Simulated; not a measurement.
# Scatterers in a linear Fe chain, part 2 of 7

Aim: how strongly do single defects scatter electrons in this chain?

DFT RPBE, plane waves, PAW; relaxation of a chain's period (the session's first sound run).

So far. Step 2 (The relaxed wire): The cell's length comes to 2.326 Å with an absolute moment of 3.40 μB a cell.

## Step 3: The wire at its relaxed period

This step: DFT RPBE, plane waves, PAW; channels and complex bands of a perfect chain.

At the relaxed period the Bloch states of the perfect chain are found at each energy: those that move forward count the open channels, and those that decay describe how a disturbance dies away inside the wire itself. An energy step of 0.035 eV is under the 0.039 eV that the program asks for its thermal average at 300 K.

The input, input.yaml:

```yaml
crystal:
  lattice:
    - [7.5, 0.0, 0.0]
    - [0.0, 7.5, 0.0]
    - [0.0, 0.0, 2.3261157933]
  atoms:
    - { symbol: Fe, position: [0.5, 0.5, 0.0], spin: 3.05 }
magnetization:
  spin_polarized: true
kpoints:
  mp_grid: { grid: [1, 1, 35] }
scf:
  occupations: { method: fermi_dirac, width: 0.05 }
hamiltonian:
  xc: rpbe
output:
  transmission:
    e_range: [-2, 2]
    de: 0.035
    kmesh: [1, 1]
    reduced_basis: true
    leads: [[0, 0]]
```

Started as:

```
$ dft run input.yaml --threads 4 --pin off --max-ram 8192MiB --backend cpu --events-out ev --progress --plain --runs-dir out
```

Numbers of over 12 decimals in the logs are rounded to 6 here.

What it wrote:

```text
[...]
Crystal: 1 atoms, lattice volume = 130.844 Å³
Basis set: ecut = 420 eV, 2527 PW (Γ)
Bands: 14, of which v1, the nominal top of the filled ones, is band 8 counted from 1 (7 counted from 0)
Symmetry: 16 space group operations
[...]
k-points: 18 of 35
[...]
Starting moments: Σ|m| = 3.05 μB on 1 of 1 site
[...]
SCF iter   1: F=—  HF=-4481.699406 eV  |F-HF|=—  |Δ(HF+E_count)|=         —  Δρ=2.82e-2 (↑2.82e-2 ↓1.98e-2)  dr2=1.27e0  dr2_m=4.68e-1  M=3.431 μB ∫|m|=3.442 μB  β_m=0.30  ethr=3.10e-3  ⟨swp⟩=5.4  Hψ=2838  notcnv=0
[...]
SCF iter  10: F=-4482.404624 eV  HF=-4482.404624 eV  |F-HF|=1.29e-8  |Δ(HF+E_count)|=   2.34e-7  Δρ=2.36e-6 (↑9.10e-7 ↓2.36e-6)  dr2=3.95e-9  dr2_m=1.65e-9  M=3.336 μB ∫|m|=3.357 μB  ethr=1.96e-10  ⟨swp⟩=3.9  Hψ=2309  notcnv=0
SCF 1 converged in 10 iterations: F = -4482.404624 eV  dr2 = 3.95e-9
[...]
transmission: 6 of 36 steps passed
transmission: 9 of 36 steps passed
[...]
transmission: 36 of 36 steps passed
SCF converged after 10 iterations
Magnetization: 3.3362 μB (9.6681 up, 6.3319 down)
Absolute magnetization: 3.3574 μB (∫|ρ↑−ρ↓|, with the PAW one-centre terms)
[...]
Per-site moments (μB) at R_I (Å): [(3.022965, 0.959523)]
Free energy (F): -4482.404624 eV
[...]
Internal energy: -4482.385442 eV  (E = F + TS)
E sigma→0 (E₀):  -4482.395033 eV
Entropy (-TS):   -0.019182 eV (-19.182 meV/atom)
Fermi energy:    -1.719650 eV
[...]
--- Band table (eV; the first three rows and the last of 36) ---
  k-point 0 ↑: bands = [... 4 lower, -6.3632, -5.0726, -4.8208, -4.3470, -2.9594, -2.9594, -0.3580, -0.3580, ... 2 higher]
  k-point 1 ↑: bands = [... 4 lower, -6.3327, -5.0690, -4.8170, -4.3336, -2.9908, -2.9908, -0.3171, -0.3171, ... 2 higher]
  k-point 2 ↑: bands = [... 4 lower, -6.2417, -5.0582, -4.8058, -4.2934, -3.0797, -3.0797, -0.1991, -0.1991, ... 2 higher]
  k-point 17 ↓: bands = [... 4 lower, -2.8710, -2.8710, -1.1248, -0.6637, 0.0259, 1.5735, 5.7225, 7.2445, ... 2 higher]
--- Transmission ---
  basis      : 497 plane waves across, 3 finite elements along
  points     : 1, standing for a mesh of 1 x 1
  filling    : by the input's occupations and mesh, since the crystals that have channels conduct as metals do. If one of these is a semiconductor, that mesh has misplaced its level
  energies   : 115 from -2.000000 to 1.990000 eV about the Fermi level, 0.035000 eV apart; the leads are filled to 0.000000 eV, and channels, transmission and decay are at -0.005000 eV
  crystal 0  : Fe1, at the sites [0, 0], period 2.3261 Å: whole cells are its period
    offset         : up to 0.0000 Å between an atom of the period and one for which it stands
    filled         : 13.2 meV over the level at which it is neutral
    channels       : 1.000000e0 up, 5.000000e0 down
    conductance    : 4.1290e14 S/m² at 300 K; may be off by some 0.0 % by where its bands' edges are placed, 0.1 % from the distance to neutral
```

Elapsed: 6.3 s, on 4 threads of AMD EPYC 9R45, shared host; peak memory 0.53 GiB; 20 s of CPU time.

Reading the cycles: dr2 is the Hartree energy of the density residual (eV), the measure of convergence; HF is the Harris–Foulkes estimate of the energy, which meets the free energy F at convergence.

This step gave:

| Item | Value |
| --- | --- |
| energy at zero smearing | -4482.3950 eV |
| total moment | 3.336 μB |
| absolute moment | 3.357 μB |
| channels at the energy nearest the Fermi level, spin up | 1 |
| channels at the energy nearest the Fermi level, spin down | 5 |
| conductance of the lead as this run defines it | 2.998 G₀ |
| band gap | 0 eV |

Table of open channels of the lead by energy, zero at the Fermi level:

```csv
energy (eV),spin up,spin down
-2.000,4,1
-1.510,4,1
-0.985,1,3
-0.495,1,4
-0.005,1,5
0.485,1,6
1.010,1,5
1.500,3,4
```

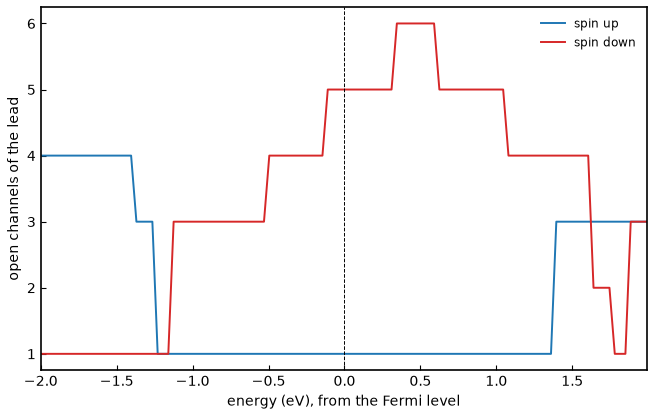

Open channels of the lead, plotted against energy.

Spin up; the slowest values at each energy, most degenerate partners merged, listed up to 1.5 1/Å. Im kz of the slowest decaying states against energy, zero at the Fermi level:

```csv
energy (eV),decay 1 (Å⁻¹),decay 2 (Å⁻¹),decay 3 (Å⁻¹),decay 4 (Å⁻¹)
-2.0000,0.838,0.966,1.19,1.20
-1.7550,0.946,1.05,1.16,1.18
-1.5100,1.03,1.12,1.13,1.16
-1.2650,0.202,1.10,1.10,1.13
-0.9850,0.205,0.368,1.07,1.11
-0.7400,0.268,0.462,1.04,1.09
-0.4950,0.305,0.534,1.00,1.07
-0.2500,0.324,0.593,0.967,1.05
-0.0050,0.329,0.643,0.932,1.04
0.2400,0.323,0.687,0.894,1.02
0.4850,0.304,0.725,0.855,1.00
0.7650,0.267,0.764,0.808,0.987
1.0100,0.214,0.765,0.794,0.955
1.2550,0.122,0.719,0.822,0.918
1.5000,0.670,0.847,0.880,0.943
1.7450,0.618,0.840,0.870,0.928
```

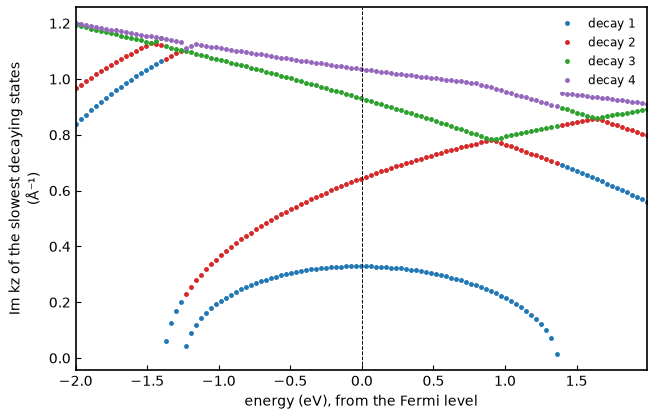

Im kz of the slowest decaying states against energy.

Spin down; the slowest values at each energy, most degenerate partners merged, listed up to 1.5 1/Å. Im kz of the slowest decaying states against energy, zero at the Fermi level:

```csv
energy (eV),decay 1 (Å⁻¹),decay 2 (Å⁻¹),decay 3 (Å⁻¹),decay 4 (Å⁻¹)
-2.000,0.592,0.710,1.08,1.18
-1.510,0.391,0.589,0.964,1.08
-0.985,0.412,0.803,0.953,1.08
-0.495,0.560,0.792,1.02,1.07
-0.005,0.532,0.959,0.999,1.19
0.485,0.900,0.927,1.12,1.31
1.010,0.596,0.840,0.843,1.05
1.500,0.606,0.756,0.792,0.822
```

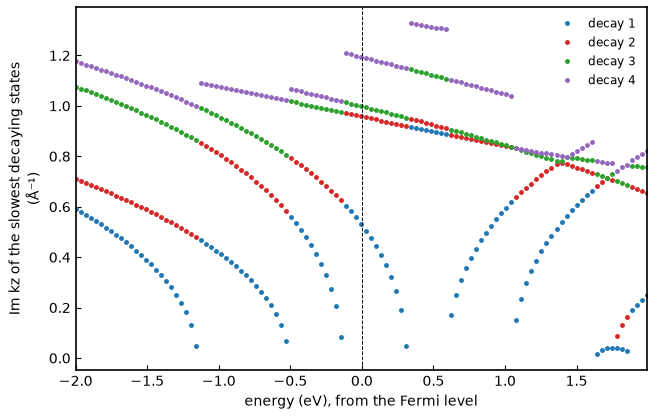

Im kz of the slowest decaying states against energy.

Site moment by atom:

```csv
atom,site moment (μB)
Fe1,3.02
```

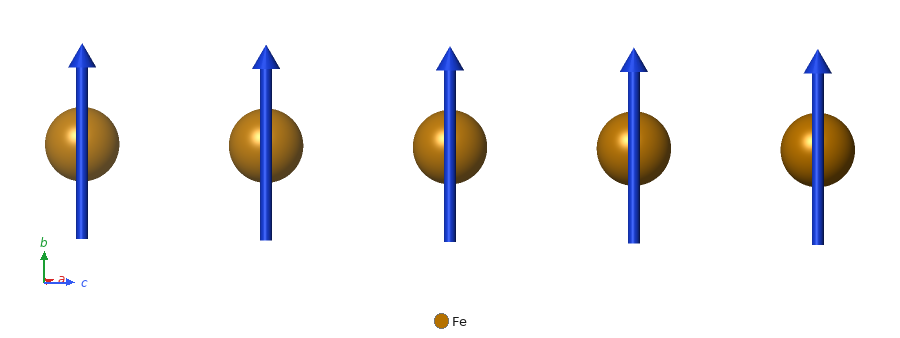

Site moment as arrows, the longest 3.02 μB. Up and down stand for the sign. Arrows give size and sign along the axis of quantisation, drawn up and down the page. 1×1×4 cells are drawn. Some periodic images of atoms are drawn too.

By hand: the program gives 4.1290 × 10^14 S/m² over the cell's cross-section of 56.25 Å² = 5.625 × 10^-19 m², so one cell conducts 2.323 × 10^-4 S. Divided by G0 = 2e²/h = 7.748 × 10^-5 S this is 3.00 G0, a resistance of 4.31 kΩ.

At the computed energy nearest the Fermi level there are 1 spin-up and 5 spin-down channels, and the thermal average gives 3.00 G₀.

[end of part 2 of 7]

[Logs are printed without paths, hosts, clocks, repeated set-up lines and the standing remarks that a program may print on its own settings, such as how far it seeks lower states.]

[Hosts, paths, dates, database ids (printed as entryN), source tags and the programs' standing remarks are cut or masked in the printed files.]
